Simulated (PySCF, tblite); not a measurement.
**C5H6F3GeOP: geometry, infrared bands and NMR shifts**

Aim: predict the infrared bands and NMR shifts of C5H6F3GeOP (`FC(F)(F)c1cc[c]([GeH2][PH2])o1`).

Programs: tblite 0.8.0 and PySCF 2.14.0, with density-fitted response routines of our own. Each step states its level of theory. These are calculated values for one molecule in the gas phase, unless marked as measured. Atoms are numbered from 0 throughout.

## Step 1: Starting geometry

17 atoms, charge 0, multiplicity 1; geometry from: force field or distance geometry start.

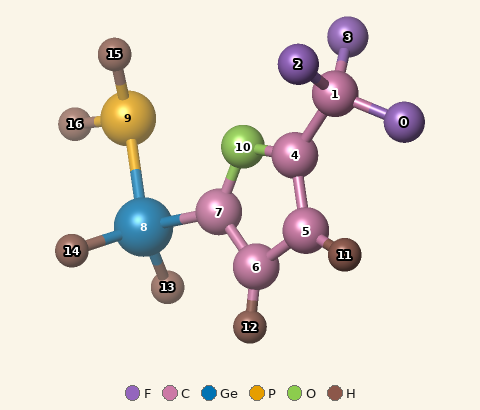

As it starts; fluorine purple, carbon pink, germanium blue, phosphorus amber, oxygen green, hydrogen brown, atoms numbered.

## Step 2: Geometry optimisation with GFN2-xTB

Job settings and geometry (Å):

```
{"job": {"kind": "relax", "xc": "GFN2-xTB", "basis": "xTB"}, "charge": 0, "multiplicity": 1}
F     -3.739100     0.838700     0.272800
C     -2.580900     1.300900    -0.329800
F     -2.775800     1.613300    -1.628100
F     -2.206200     2.452100     0.333200
C     -1.539000     0.261500    -0.087900
C     -1.802700    -1.086200     0.063600
C     -0.547100    -1.665500     0.243400
C      0.384300    -0.644500     0.188900
Ge     2.274300    -0.817900     0.362500
P      3.141800     1.243000     0.726800
O     -0.245600     0.479100    -0.020800
H     -2.767400    -1.564100     0.053500
H     -0.361300    -2.718800     0.415300
H      2.659600    -1.693700     1.598500
H      2.788700    -1.442200    -0.948400
H      2.735500     2.226200    -0.254900
H      4.573900     1.230100     0.949900
```

Launch:

```
$ OMP_NUM_THREADS=1 python probes_run.py task.json out
```

This one command runs all jobs of the session in turn.

What it wrote:

```text
step      E/eV     max force
  0    -991.15825    2.359
  1    -991.49795    1.969
  2    -991.78479    1.688
  3    -992.03774    1.441
  4    -992.19476    1.080
  5    -992.26886    0.751
  6    -992.30100    0.360
  7    -992.31265    0.327
  8    -992.32295    0.313
  9    -992.33081    0.258
 10    -992.33766    0.192
 11    -992.34335    0.205
 12    -992.34963    0.207
 13    -992.35673    0.239
 14    -992.36355    0.223
 15    -992.36908    0.167
 16    -992.37354    0.142
 17    -992.37675    0.123
 18    -992.37864    0.099
 19    -992.37986    0.097
 20    -992.38096    0.087
 21    -992.38209    0.094
 22    -992.38300    0.080
 23    -992.38362    0.054
 24    -992.38411    0.052
 25    -992.38460    0.058
 26    -992.38515    0.062
 27    -992.38572    0.064
 28    -992.38626    0.049
 29    -992.38670    0.050
 30    -992.38704    0.043
 31    -992.38730    0.052
 32    -992.38755    0.048
 33    -992.38784    0.049
 34    -992.38820    0.059
 35    -992.38864    0.069
 36    -992.38923    0.088
 37    -992.38997    0.088
 38    -992.39085    0.073
 39    -992.39179    0.070
 40    -992.39281    0.083
 41    -992.39393    0.102
 42    -992.39504    0.102
 43    -992.39589    0.069
 44    -992.39641    0.052
 45    -992.39671    0.050
 46    -992.39693    0.046
 47    -992.39714    0.046
 48    -992.39737    0.046
 49    -992.39760    0.038
 50    -992.39784    0.035
 51    -992.39804    0.034
 52    -992.39820    0.026
 53    -992.39833    0.027
 54    -992.39848    0.033
 55    -992.39867    0.037
 56    -992.39891    0.037
 57    -992.39923    0.045
 58    -992.39961    0.057
 59    -992.40004    0.060
 60    -992.40041    0.045
 61    -992.40067    0.038
 62    -992.40084    0.029
 63    -992.40100    0.033
 64    -992.40119    0.033
 65    -992.40138    0.028
 66    -992.40153    0.023
 67    -992.40163    0.023
 68    -992.40171    0.024
 69    -992.40181    0.021
 70    -992.40191    0.025
 71    -992.40199    0.021
 72    -992.40204    0.018
 73    -992.40211    0.020
 74    -992.40220    0.028
 75    -992.40231    0.031
 76    -992.40242    0.024
 77    -992.40250    0.020
 78    -992.40255    0.015
 79    -992.40259    0.015
 80    -992.40266    0.019
 81    -992.40275    0.031
 82    -992.40288    0.034
 83    -992.40300    0.033
 84    -992.40308    0.014
 85    -992.40312    0.014
 86    -992.40314    0.011
 87    -992.40317    0.012
 88    -992.40321    0.016
 89    -992.40327    0.020
 90    -992.40335    0.020
 91    -992.40345    0.024
 92    -992.40353    0.026
 93    -992.40362    0.029
 94    -992.40375    0.029
 95    -992.40392    0.030
 96    -992.40411    0.032
 97    -992.40424    0.029
 98    -992.40433    0.021
 99    -992.40439    0.018
100    -992.40444    0.017
101    -992.40450    0.020
102    -992.40456    0.019
103    -992.40461    0.033
104    -992.40470    0.029
105    -992.40483    0.017
106    -992.40494    0.022
107    -992.40502    0.023
108    -992.40510    0.026
109    -992.40519    0.022
110    -992.40526    0.016
111    -992.40530    0.014
112    -992.40532    0.017
113    -992.40534    0.019
114    -992.40536    0.016
115    -992.40537    0.009
```

Step by step: (not every step is listed)

```tsv
step	energy from step 0 (eV)	largest force (eV/Å)
0	0.0000	2.3593
1	-0.3397	1.9689
2	-0.6265	1.6877
3	-0.8795	1.4410
4	-1.0365	1.0798
5	-1.1106	0.7506
6	-1.1428	0.3596
7	-1.1544	0.3268
8	-1.1647	0.3133
18	-1.2204	0.0989
28	-1.2280	0.0494
38	-1.2326	0.0729
48	-1.2391	0.0456
58	-1.2414	0.0572
68	-1.2435	0.0244
78	-1.2443	0.0151
88	-1.2450	0.0164
98	-1.2461	0.0209
108	-1.2468	0.0264
110	-1.2470	0.0164
111	-1.2471	0.0136
112	-1.2471	0.0174
113	-1.2471	0.0190
114	-1.2471	0.0157
115	-1.2471	0.0091
```

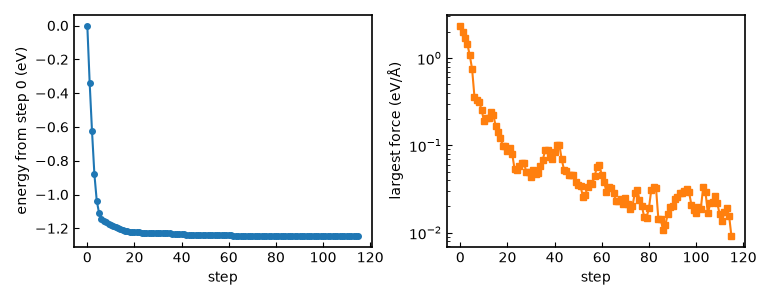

Energy and largest force along the relaxation.

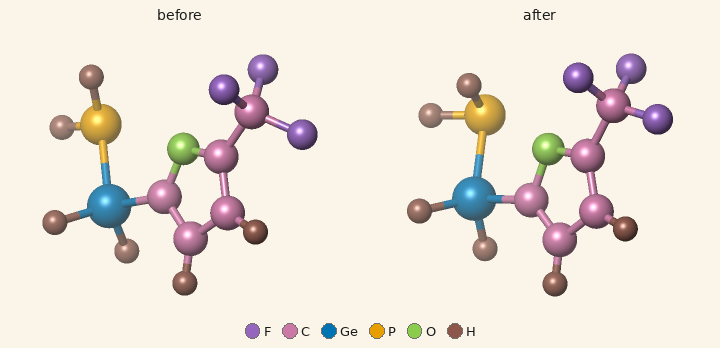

The geometry before (left) and after (right).

Distances of close pairs at the start and the end, largest changes first:

```tsv
bond	before (Å)	after (Å)	change (Å)
P9–H16	1.449	1.392	-0.057
P9–H15	1.448	1.391	-0.057
Ge8–H13	1.563	1.507	-0.056
F0–C1	1.385	1.339	-0.046
C7–O10	1.305	1.350	+0.045
C7–Ge8	1.906	1.950	+0.044
C1–F3	1.380	1.342	-0.039
C4–O10	1.313	1.345	+0.032
```

The end geometry stands in the next job.

## Step 3: Infrared spectrum with GFN2-xTB

Job settings and geometry (Å):

```
{"job": {"kind": "ir", "xc": "GFN2-xTB", "basis": "xTB"}, "charge": 0, "multiplicity": 1}
F     -3.678824     1.046665    -0.111277
C     -2.390272     1.358902    -0.301744
F     -2.291810     1.820067    -1.564253
F     -2.116772     2.402582     0.495893
C     -1.507284     0.187995    -0.045526
C     -1.806543    -1.131357     0.142681
C     -0.566341    -1.777461     0.328296
C      0.399797    -0.814242     0.236565
Ge     2.343806    -0.731736     0.369220
P      2.836181     1.420634     0.984740
O     -0.177499     0.384027     0.008001
H     -2.783928    -1.568827     0.149932
H     -0.405450    -2.821428     0.506815
H      2.735789    -1.771784     1.387218
H      2.888383    -1.258332    -0.940869
H      2.368521     1.923754    -0.224508
H      4.145248     1.342571     0.517291
```

What it wrote:

```text
mode    cm-1     km/mol
  1      -4.5      0.68
  2      17.7      0.14
  3      45.4      0.21
  4      91.3      3.29
  5     103.6      7.58
  6     115.1      4.22
  7     164.5      1.49
  8     207.3      6.26
  9     272.4     12.52
 10     339.8     31.94
 11     363.1      6.58
 12     374.8      5.91
 13     382.7      9.98
 14     403.8      6.94
 15     488.4      9.30
 16     525.6     15.38
 17     562.3     14.59
 18     620.3    233.72
 19     638.9    134.59
 20     666.8     37.27
 21     673.7     30.61
 22     720.5     58.77
 23     744.9     17.36
 24     820.7     15.54
 25     851.8      3.94
 26     853.5    254.05
 27     901.6      1.56
 28     922.3     56.28
 29    1025.5    312.87
 30    1039.9     82.66
 31    1066.2    141.26
 32    1087.4    120.57
 33    1114.7      7.41
 34    1124.0    140.70
 35    1191.2     41.83
 36    1281.6    140.12
 37    1354.6      6.80
 38    1457.2     15.46
 39    1576.2     18.33
 40    1881.4    294.18
 41    1963.9    401.94
 42    2247.1     79.94
 43    2305.9    136.35
 44    3174.9      6.01
 45    3188.2      3.61
```

The strongest bands and the atoms that carry them (share of the mass-weighted mode):

```tsv
cm⁻¹	km/mol	atoms
620	233.7	H13 51 %, H14 10 %
854	254.1	H13 51 %, H14 45 %
1026	312.9	C1 72 %, F2 17 %
1066	141.3	C1 57 %, F3 13 %, H11 12 %
1124	140.7	C7 32 %, O10 17 %, C1 13 %, H11 12 %
1282	140.1	C4 49 %, C1 18 %, O10 14 %
1881	294.2	H14 86 %, H13 13 %
1964	401.9	H13 86 %, H14 13 %
```

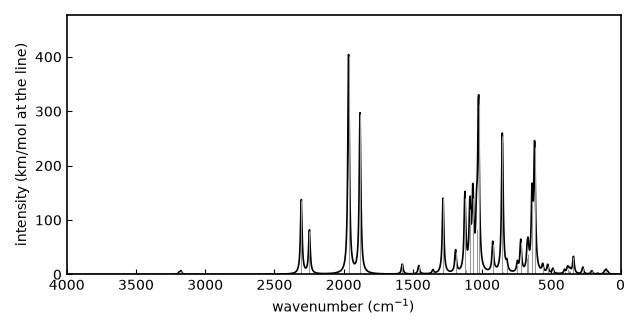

The infrared spectrum from these modes, unscaled. Lines are broadened to a width of 14 cm⁻¹ (Lorentzian).

## Step 4: Shielding tensors: PBE0/pcSseg-1

The job, as its differences from that of step 3:

```diff
@@ -1,2 +1,2 @@
-{"job": {"kind": "ir", "xc": "GFN2-xTB", "basis": "xTB"}, "charge": 0, "multiplicity": 1}
+{"job": {"kind": "nmr", "xc": "PBE0", "basis": "pcSseg-1"}, "charge": 0, "multiplicity": 1}
 F     -3.678824     1.046665    -0.111277
```

Method: GIAO PBE0/pcSseg-1 NMR shielding, non-relativistic, gas phase.

What it wrote:

```text
coarse grid: 75640 points
cycle   1  E = -2985.7712358949  dE =  1.366e+00  |g| = 1.276e+00  |ddm| = 4.161e+00
cycle   2  E = -2985.5646987265  dE =  2.065e-01  |g| = 1.700e+00  |ddm| = 1.517e+00
cycle   3  E = -2985.9670727013  dE = -4.024e-01  |g| = 1.844e-01  |ddm| = 9.925e-01
cycle   4  E = -2985.9714595233  dE = -4.387e-03  |g| = 9.318e-02  |ddm| = 1.810e-01
cycle   5  E = -2985.9730074226  dE = -1.548e-03  |g| = 2.238e-02  |ddm| = 8.541e-02
cycle   6  E = -2985.9731162430  dE = -1.088e-04  |g| = 6.438e-03  |ddm| = 2.263e-02
cycle   7  E = -2985.9731234774  dE = -7.234e-06  |g| = 1.292e-03  |ddm| = 5.097e-03
final grid: 159256 points
cycle   8  E = -2985.9731240151  dE =  3.940e-07  |g| = 2.014e-03  |ddm| = 3.441e-03
cycle   9  E = -2985.9731223727  dE =  1.642e-06  |g| = 3.581e-03  |ddm| = 4.323e-03
cycle  10  E = -2985.9731247807  dE = -2.408e-06  |g| = 3.302e-04  |ddm| = 2.728e-03
cycle  11  E = -2985.9731248086  dE = -2.794e-08  |g| = 5.416e-05  |ddm| = 3.465e-04
cycle  12  E = -2985.9731248092  dE = -5.521e-10  |g| = 9.759e-06  |ddm| = 5.498e-05
converged SCF energy = -2985.9731248092

GIAO shielding tensors (ppm)
atom      isotropic    diamagn.    paramagn.     s11        s22        s33       span
  0 F      259.912     468.473    -208.562    187.171    236.844    355.721    168.550
  1 C       57.751     239.050    -181.299     48.059     58.761     66.433     18.375
  2 F      237.245     472.992    -235.747    151.981    228.844    330.910    178.928
  3 F      248.850     473.322    -224.472    168.684    243.872    333.994    165.310
  4 C       33.199     257.795    -224.596    -32.800     35.696     96.702    129.502
  5 C       65.812     253.857    -188.045    -17.838     52.054    163.219    181.057
  6 C       61.127     257.154    -196.027    -32.650     62.657    153.375    186.025
  7 C       24.881     260.105    -235.224    -57.058     30.298    101.404    158.462
  8 Ge    1518.795    2755.428   -1236.633   1454.389   1481.913   1620.084    165.695
  9 P      635.734     965.858    -330.124    576.266    614.894    716.043    139.777
 10 O       16.994     403.225    -386.231   -119.666    -72.222    242.870    362.537
 11 H       24.537      32.522      -7.985     21.554     24.857     27.198      5.644
 12 H       24.741      32.774      -8.033     21.722     24.613     27.889      6.167
 13 H       27.076      28.692      -1.616     19.996     22.209     39.022     19.026
 14 H       26.541      28.888      -2.347     19.684     21.487     38.452     18.768
 15 H       29.828      29.386       0.442     23.560     27.997     37.927     14.367
 16 H       30.394      27.862       2.532     24.226     26.723     40.232     16.006
```

It took 74 s on 1 thread of Arm Neoverse V1, shared host; peak memory 1.1 GiB.

Shifts follow as δ = σ(reference) − σ, with reference shieldings (ppm) from runs at the same level and on the same kind of geometry: ¹H TMS 31.72, ¹³C TMS 186.9, ¹⁹F CFCl3 170.9, ¹⁷O H2O 336.1, ³¹P H3PO4 318.4, ⁷³Ge GeMe4 1331. The references are single molecules in the gas phase, so shifts against H2O, NH3, PH3, H3PO4 or CFCl3 are not on the usual liquid scales and can be off by tens of ppm. Atoms listed in one row are averaged.

```tsv
atoms	environment	σ (ppm)	δ (ppm)
C7	substituted aromatic carbon next to the ring oxygen	24.9	162.0
C4	substituted aromatic carbon next to the ring oxygen	33.2	153.7
C1	CF3 carbon	57.8	129.2
C6	aromatic CH	61.1	125.8
C5	aromatic CH	65.8	121.1
H11	hydrogen on an aromatic CH	24.54	7.18
H12	hydrogen on an aromatic CH	24.74	6.98
H13, H14	hydrogen on a germanium bonded to C, P	26.81	4.91
H15, H16	hydrogen on a phosphorus bonded to Ge	30.11	1.61
F0, F2, F3	fluorine of a CF3 group	248.7	-77.7
Ge8	germanium bonded to C, P, 2 H	1519	-188
P9	phosphorus bonded to Ge, 2 H	635.7	-317.4
O10	aromatic ring oxygen	17.0	319.1
```

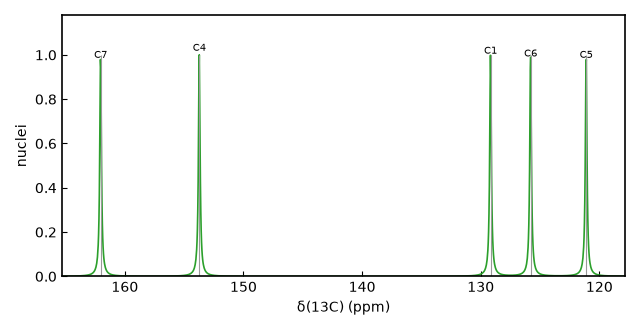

¹³C lines at the computed shifts, without couplings. Lines are broadened to a width of 0.16 ppm (Lorentzian).

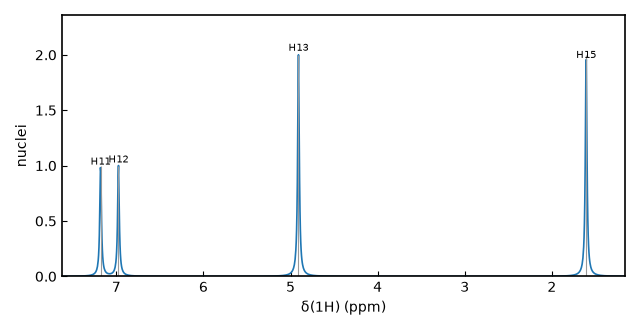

¹H lines at the computed shifts, without couplings. Lines are broadened to a width of 0.02 ppm (Lorentzian).

The run also stored atomic charges by several schemes (e):

```tsv
atoms	Mulliken	IAO	Hirshfeld	ESP fit
F0, F2, F3	-0.27	-0.28	-0.10	-0.17
C1	0.93	0.80	0.25	0.47
C4	0.00	0.09	0.02	-0.01
C5	-0.09	-0.19	-0.07	-0.15
C6	-0.12	-0.21	-0.08	-0.27
C7	-0.09	-0.07	-0.03	0.02
Ge8	0.28	0.48	0.28	0.22
P9	-0.05	-0.05	0.01	-0.27
O10	-0.40	-0.22	-0.05	-0.03
```

Mulliken charges:

F0 -0.27; C1 0.93; F2 -0.27; F3 -0.27; C4 0.00; C5 -0.09; C6 -0.12; C7 -0.09; Ge8 0.28; P9 -0.05; O10 -0.40; H11 0.09; H12 0.10; H13 0.01; H14 0.01; H15 0.07; H16 0.06

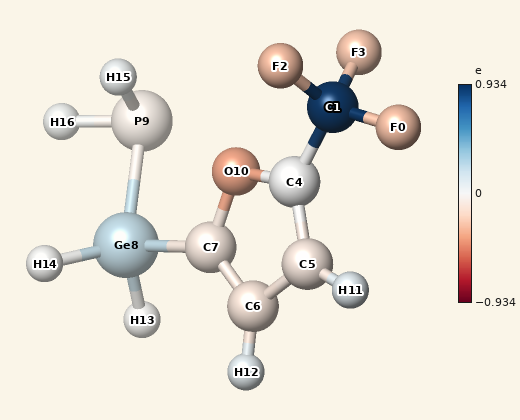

Mulliken charges, as colours on the atoms.

Mayer bond orders: F0–C1 1.00, C1–F2 1.00, C1–F3 1.00, C1–C4 0.98, C4–C5 1.50, C5–C6 1.28, C6–C7 1.57, C7–Ge8 0.77, Ge8–P9 1.06, C7–O10 1.04, O10–C4 1.06.

Ring of atoms C4, C5, C6, C7, O10: NICS(0) -11.8, NICS(1) -10.8, NICS(1)zz -26.0 ppm (means of both faces).

## Step 5: What came out

| quantity | value |
| --- | --- |
| strongest single infrared mode (GFN2-xTB) | 1964 cm⁻¹, 402 km/mol |
| zero-point energy (GFN2-xTB) | 58.5 kcal/mol |
| ¹³C shifts against TMS (PBE0/pcSseg-1) | 162.0, 153.7, 129.2, 125.8, 121.1 ppm |
| ¹H shifts against TMS (PBE0/pcSseg-1, means over atoms taken as alike) | 7.18, 6.98, 4.91, 1.61 ppm |
| ¹⁹F shifts against CFCl3 (PBE0/pcSseg-1, means over atoms taken as alike) | -77.7 ppm |
| ⁷³Ge shifts against GeMe4 (PBE0/pcSseg-1) | -188 ppm |
| ³¹P shifts against H3PO4 (PBE0/pcSseg-1) | -317.4 ppm |
| ¹⁷O shifts against H2O (PBE0/pcSseg-1) | 319.1 ppm |

**Reading.** The optimisation took 115 steps and gained 1.247 eV; among the close pairs (by a distance rule), P9–H16 changed most, from 1.449 to 1.392 Å. The lowest mode is slightly imaginary (4i cm⁻¹), a soft motion within the noise of the Hessian, so the minimum is not strictly shown. The strongest single mode, at 1964 cm⁻¹, moves mainly H13. GFN2-xTB is a fitted tight-binding method: band positions and strengths are rough. Its intensities can rank the bands wrongly. At PBE0/pcSseg-1: Shielding is most anisotropic at O10 (span 363 ppm, paramagnetic term -386 ppm). NICS(1)zz of -26 ppm above the planar ring from C4 marks a diatropic (aromatic) ring current. Spin-orbit coupling is left out, which matters for shieldings and couplings at and beside the heavy atoms.
